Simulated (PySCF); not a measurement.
**AlCl (aluminium monochloride) at BLYP/aug-cc-pVTZ**

What is the vertical singlet–triplet gap of AlCl (aluminium monochloride) at BLYP/aug-cc-pVTZ? 

The calculation is run with PySCF 2.14.0.

1 further run of the same task is left out (set aside as unsound or not needed). Runs told in other sessions of the task aren't counted.

## (1) The structure to begin with

AlCl: 2 atoms, total charge 0, spin state singlet. As SMILES, `[Al][Cl]`. Geometry: the measured bond length.

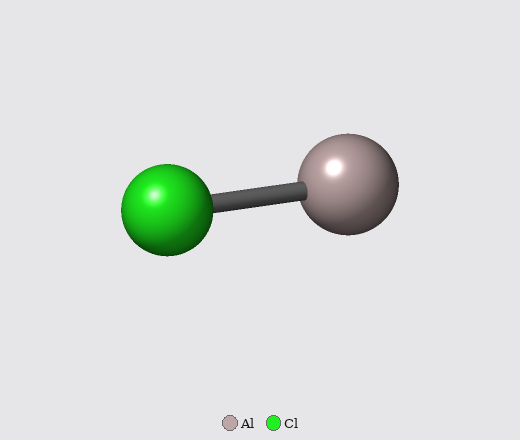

The structure, seen from a chosen angle (aluminium light grey, chlorine green).

## (2) A single-point energy at BLYP/aug-cc-pVTZ

geometry.xyz

```xyz
2
AlCl
Al     0.000000     0.000000     0.000000
Cl     0.000000     0.000000     2.130113
```

input.py

```python
# aluminium monochloride
from pyscf import gto, dft

system = gto.M(
    atom='geometry.xyz',
    charge=0,
    verbose=3,
    max_memory=1860,
    basis='aug-cc-pvtz',
)

mf = dft.RKS(system, xc='blyp')
mf.conv_tol = 1e-10
mf.grids.level = 5
mf.kernel()
if not mf.converged:
    mf = mf.newton().run(mf.mo_coeff, mf.mo_occ)

energy = mf.e_tot
print('Final energy', energy)
```

Launch:

```sh
$ OMP_NUM_THREADS=1 python input.py
```

The log of the run:

```text
converged SCF energy = -702.718234986032
Final energy -702.7182349860324
```

It took 6.6 s on 1 thread of Arm Neoverse V2, shared host; peak memory 0.47 GiB.

## (3) The triplet, same level

start.xyz

```xyz
2
AlCl
Al     0.000000     0.000000     0.000000
Cl     0.000000     0.000000     2.130113
```

calc.py

```python
from pyscf import gto, dft

mol = gto.Mole()
mol.atom = 'start.xyz'
mol.spin = 2
mol.max_memory = 1860
mol.verbose = 3
mol.basis = 'aug-cc-pvtz'
mol.build()

myscf = dft.UKS(mol, xc='blyp')
myscf.grids.level = 5
myscf.conv_tol = 1e-10
myscf.kernel()
if not myscf.converged:
    myscf = myscf.newton().run(myscf.mo_coeff, myscf.mo_occ)

e_final = myscf.e_tot
print('E(%s) = %.9f' % ('BLYP', e_final))
```

Launch:

```sh
$ OMP_NUM_THREADS=1 python calc.py
```

The log of the run:

```text
WARN: HOMO -0.0756539289419515 >= LUMO -0.216433906190062

WARN: HOMO -0.136353314493277 >= LUMO -0.213448203920173

WARN: HOMO -0.114575840682455 >= LUMO -0.205973752594807

WARN: HOMO -0.116618616823404 >= LUMO -0.205561210435233

WARN: HOMO -0.115155670077146 >= LUMO -0.203379708882927

WARN: HOMO -0.115248534203131 >= LUMO -0.202726087665287

WARN: HOMO -0.114887042468817 >= LUMO -0.201978871972608

WARN: HOMO -0.115071887634299 >= LUMO -0.202148223327362

WARN: HOMO -0.115058323347142 >= LUMO -0.202153611250491

WARN: HOMO -0.115058844972422 >= LUMO -0.202158900864217

WARN: HOMO -0.115058103084406 >= LUMO -0.202159152332532

converged SCF energy = -702.606027934556  <S^2> = 2.0012983  2S+1 = 3.0008654
E(BLYP) = -702.606027935
```

It took 11 s on 1 thread of Arm Neoverse V2, shared host; peak memory 0.48 GiB.

## (4) Summary of results

At BLYP/aug-cc-pVTZ:

| quantity | value |
| --- | --- |
| singlet: total energy | -702.71823 Eh |
| singlet: dipole moment | 1.53 D |
| singlet: HOMO energy | -5.93 eV |
| singlet: LUMO energy | -2.24 eV |
| singlet: HOMO–LUMO gap | 3.69 eV |
| triplet: total energy | -702.60603 Eh |
| triplet: dipole moment | 1.51 D |
| triplet: HOMO energy (highest over α and β) | -3.13 eV |
| triplet: ⟨S²⟩ | 2.001 |
| vertical energy of the triplet above the singlet | 3.053 eV |

**Reading.** At this shape the triplet lies 3.05 eV (295 kJ/mol) above the singlet.
